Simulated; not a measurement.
System: AcC.

```
Ac C
1.0
     4.25527   -2.45678   -3.47442
     0.00000    4.91357   -3.47442
     4.25527    2.45678    3.47442
Ac C
4 4
Direct
  0.00000 0.00000 0.00000
  0.50000 0.50000 0.00000
  0.50000 0.00000 0.50000
  0.00000 0.50000 0.50000
  0.75000 0.25000 0.25000
  0.25000 0.75000 0.25000
  0.25000 0.25000 0.75000
  0.75000 0.75000 0.75000
```

Space group F-43m; a generated structure, not necessarily the stable one; built by placing these elements on a known structure type.

Method: DFT PBE, spin-orbit coupling, plane waves, PAW.

### Predict the electron localisation function between the atoms.

Ac–C (2.61 Å): the ELF peaks at about 0.80 in the valence shell of C, 0.7 Å from its nucleus, and drops to about 0.25 between the two atoms; no shared electron pair shows on this line.

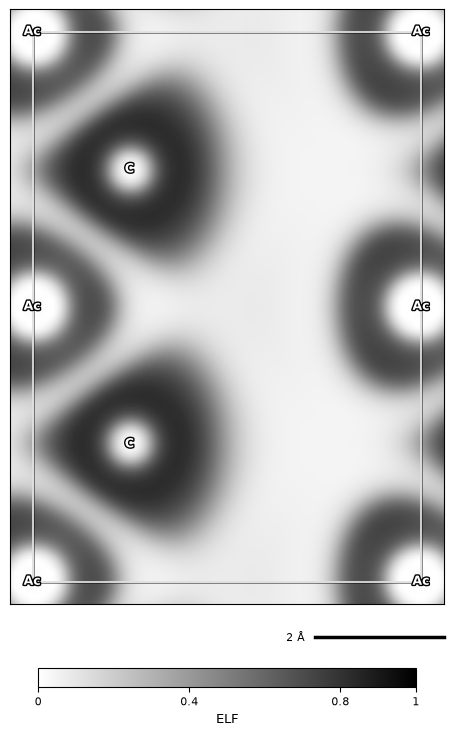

Computed electron localisation function on the (101) plane of the conventional cell. 

Core electrons are frozen (PAW), and the valence fields are smoothed inside the atomic spheres.

The PBE single point with spin-orbit coupling behind this (2 atoms in its input) took 1.7 min (wall time) on 2 threads of Arm Neoverse V2, with a peak memory of 1.7 GiB. The host was shared, and the program was a development build.
